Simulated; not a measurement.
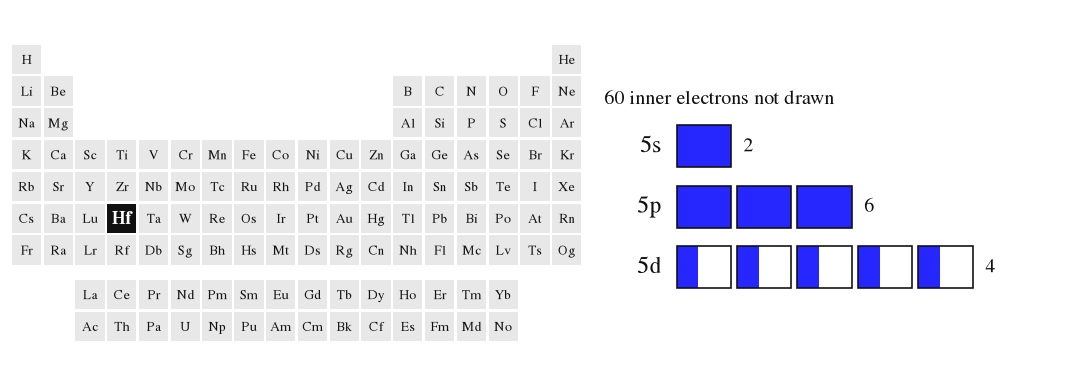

Fig. 1: Left, the place of hafnium in the periodic table; right, the outer shells as the input fills them: a box for each of the 2l + 1 orbitals, shaded by the share of the shell that is filled, with the electron count at the right.

# Atomic calculation, with input and output: Hf

- system: the neutral hafnium atom in the configuration [Xe] 4f14 5d4 (open shells shared over both j by 2j + 1).
- method: Dirac Kohn-Sham, PBE, spin-unpolarised, spherical densities, point nucleus (the in-house radial solver)

**Input file**
```
Z 72
configuration [Xe] 4f14 5d4
relativity Dirac
functional pbe,pbe
spin unpolarised
j_filling average
nucleus point
c 137.035999084
```

Energies in input and log are in hartree, lengths in bohr.

Launched within a batch (the task file carries these settings):
```bash
python <driver script> task.json out
```

**Log**
```
1s1/2   1   2.0000       -2396.02476850
2s1/2   1   2.0000        -409.42460821
2p1/2   1   2.0000        -390.98888166
2p3/2   1   4.0000        -347.18492012
3s1/2   1   2.0000         -93.22048106
3p1/2   1   2.0000         -85.05583926
3p3/2   1   4.0000         -75.66844040
3d3/2   1   4.0000         -61.86602864
3d5/2   1   6.0000         -59.81898218
4s1/2   1   2.0000         -18.71450126
4p1/2   1   2.0000         -15.37057388
4p3/2   1   4.0000         -13.22228754
4d3/2   1   4.0000          -7.73113226
4d5/2   1   6.0000          -7.33768804
4f5/2   1   6.0000          -0.56892329
4f7/2   1   8.0000          -0.50487819
5s1/2   1   2.0000          -2.37193598
5p1/2   1   2.0000          -1.43129304
5p3/2   1   4.0000          -1.14990150
5d3/2   1   1.6000          -0.06676154
5d5/2   1   2.4000          -0.05359278
Etot -15097.484731404416
Ekin 16891.63387844307
Encl -37609.13629702119
Eh 5929.809448837388
Exc -309.7917616636822
err 8.942380921360686e-09
it 17
```

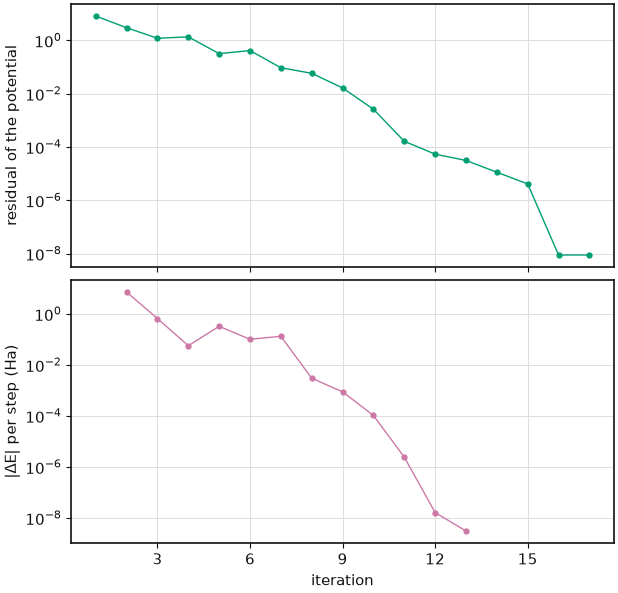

Fig. 2: Convergence: residual of the potential and change of the energy from step to step (the smallest changes aren't drawn) against the iteration. The residual falls almost steadily, with no more than small rises or pauses. It goes from 8.3 to 8.9×10⁻⁹ in 17 steps.

**Orbitals**

| orbital | occupation | energy (eV) | ⟨r⟩ (bohr) | outer maximum (bohr) |
| --- | --- | --- | --- | --- |
| 1s | 2 | −65199.2 | 0.01898 | 0.0119 |
| 2s | 2 | −11141.0 | 0.07976 | 0.0682 |
| 2p1/2 | 2 | −10639.3 | 0.06612 | 0.0509 |
| 2p3/2 | 4 | −9447.4 | 0.07385 | 0.0575 |
| 3s | 2 | −2536.7 | 0.2081 | 0.192 |
| 3p1/2 | 2 | −2314.5 | 0.1981 | 0.180 |
| 3p3/2 | 4 | −2059.0 | 0.2125 | 0.194 |
| 3d3/2 | 4 | −1683.5 | 0.1863 | 0.152 |
| 3d5/2 | 6 | −1627.8 | 0.1908 | 0.156 |
| 4s | 2 | −509.248 | 0.4681 | 0.438 |
| 4p1/2 | 2 | −418.255 | 0.4746 | 0.438 |
| 4p3/2 | 4 | −359.797 | 0.5074 | 0.467 |
| 4d3/2 | 4 | −210.375 | 0.5284 | 0.466 |
| 4d5/2 | 6 | −199.669 | 0.5399 | 0.475 |
| 5s | 2 | −64.544 | 1.139 | 1.02 |
| 5p1/2 | 2 | −38.947 | 1.274 | 1.10 |
| 5p3/2 | 4 | −31.290 | 1.388 | 1.19 |
| 4f5/2 | 6 | −15.481 | 0.6722 | 0.452 |
| 4f7/2 | 8 | −13.738 | 0.6855 | 0.457 |
| 5d3/2 | 1.6 | −1.817 | 2.773 | 1.72 |
| 5d5/2 | 2.4 | −1.458 | 2.997 | 1.80 |

**Slater integrals of the outer shells (hartree)**

```tsv
integral	value
F0(5d5/2,5d5/2)	0.3131
F2(5d5/2,5d5/2)	0.1445
F4(5d5/2,5d5/2)	0.0904
F0(5d5/2,5d3/2)	0.3246
F2(5d5/2,5d3/2)	0.1505
F4(5d5/2,5d3/2)	0.0944
G0(5d5/2,5d3/2)	0.3235
G2(5d5/2,5d3/2)	0.1503
G4(5d5/2,5d3/2)	0.0943
F0(5d5/2,4f7/2)	0.4415
F2(5d5/2,4f7/2)	0.0800
F4(5d5/2,4f7/2)	0.0356
G1(5d5/2,4f7/2)	0.0341
G3(5d5/2,4f7/2)	0.0268
```

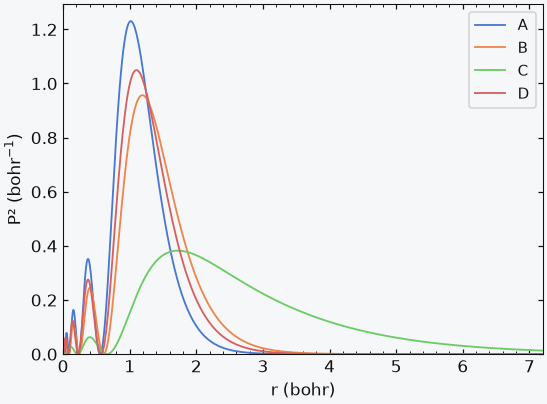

Fig. 3: The radial probability densities P² (large components) of 5d3/2, 5p1/2, 5p3/2 and 5s. A is 5s; B is 5p3/2; C is 5d3/2; D is 5p1/2. 5s: outer maximum at 1.02 bohr, ⟨r⟩ = 1.14 bohr, 4 nodes, eigenvalue −64.5 eV; 5p1/2: outer maximum at 1.10 bohr, ⟨r⟩ = 1.27 bohr, 3 nodes, eigenvalue −38.9 eV; 5p3/2: outer maximum at 1.19 bohr, ⟨r⟩ = 1.39 bohr, 3 nodes, eigenvalue −31.3 eV; 5d3/2: outer maximum at 1.72 bohr, ⟨r⟩ = 2.77 bohr, 2 nodes, eigenvalue −1.82 eV. The innermost lobes are too small to be seen at this scale.

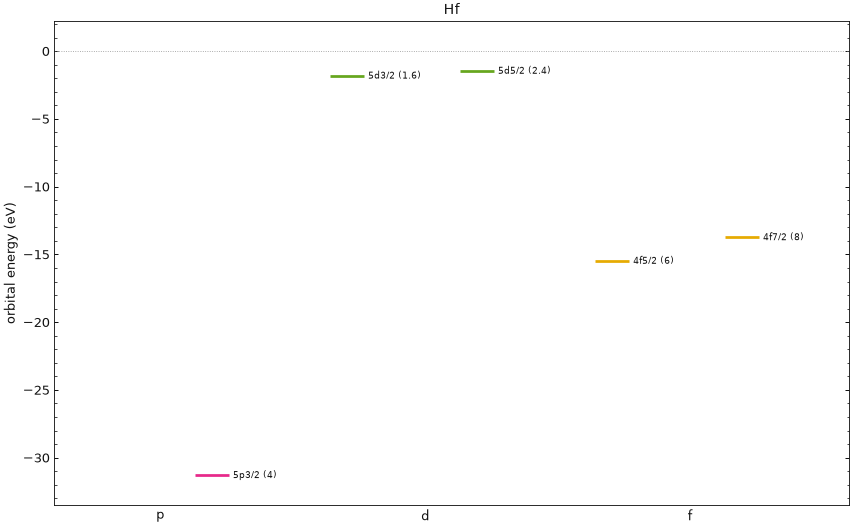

Fig. 4: The outer levels are drawn (occupations in brackets, the lower j at the left of each column). The highest occupied level is 5d5/2 at −1.46 eV. The highest 4 occupied levels, from the top down, are 5d5/2 (−1.46 eV), 5d3/2 (−1.82 eV), 4f7/2 (−13.7 eV), 4f5/2 (−15.5 eV). Spin-orbit splittings: 5d 0.358 eV, 4f 1.74 eV.

**Summary**

| quantity | value |
| --- | --- |
| outcome | converged |
| total energy | −15097.4847 hartree |
| kinetic energy | 16891.6339 hartree |
| electron–nucleus energy | −37609.1363 hartree |
| Hartree energy | 5929.8094 hartree |
| exchange–correlation energy | −309.791762 hartree |
| radius at density 0.001 e/bohr³ | 4.87 bohr |
| SCF iterations | 17 |
| hardware | 1 thread of Arm Neoverse N1, 45 GiB of memory available, shared host |

Run time: the run behind this took 0.3 s (wall time) on one thread of Arm Neoverse N1. The machine was shared, so the time is rough.
